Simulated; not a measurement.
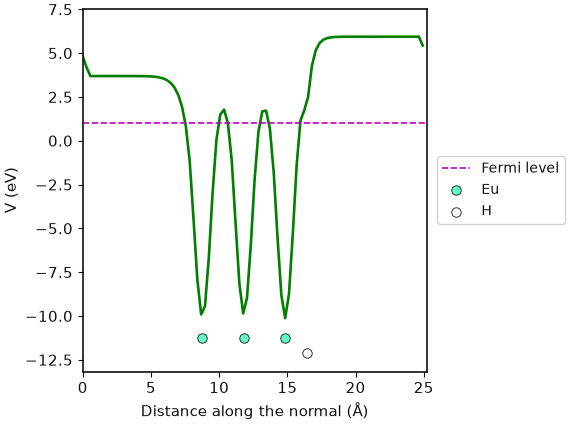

Plane-averaged electrostatic potential energy of an electron across the slab; circles at the bottom mark the heights of the atoms.

This input was run:

```
crystal:
  lattice:
    - [3.7975493932, 0.0, 0.0]
    - [-1.2658497977, 3.5803639037, 0.0]
    - [0.0, 0.0, 25.2013721908]
  atoms:
    - { symbol: Eu, position: [0.5, 0.5, 0.3372832216], spin: 7.76 }
    - { symbol: Eu, position: [0.0, 0.0, 0.4575091009], spin: 7.72 }
    - { symbol: Eu, position: [0.5, 0.5, 0.5778110832], spin: 7.76 }
    - { symbol: H, position: [1.0, 1.0, 0.6403076801], spin: 1.0 }
basis:
  ecutwfc: 420
kpoints:
  mp_grid: { grid: [8, 8, 1] }
hamiltonian:
  xc: pbe
scf:
  occupations: { method: gaussian, width: 0.1 }
  lower_state_search: "off"
output:
  forces: true
  eigenvalues: true
  populations: true
  write_density: true
  write_potential: true
  elf: true
  volumetric_format: npy
magnetization:
  spin_polarized: true
efield:
  axis: 3
  dipole_correction: true
  ramp_width: 0.04
```

Run as:
```bash
dft run input.yaml --threads 4 --pin off --max-ram 10240MiB --backend cpu --events-out ev --progress --plain --runs-dir out
```

**What is the work function?**

The work function is 4.92 eV at the right face and 2.67 eV at the left.

**How thick are slab and vacuum?**

The outermost atoms are 7.6 Å apart, which leaves 17.6 Å of vacuum in a cell 25.2 Å high.

The run may have settled in a state above the lowest, so this need not be the ground state. The atoms aren't at rest in this cell (largest force 1.3 eV/Å), so the relaxed material can differ. Spin-orbit coupling is left out, which matters for Eu.

Cost: the PBE single point behind this (4 atoms in its input) needed 39 s (wall time) on 4 threads of Arm Neoverse V2, with a peak memory of 0.94 GiB. The host was shared, and the program was a development build.
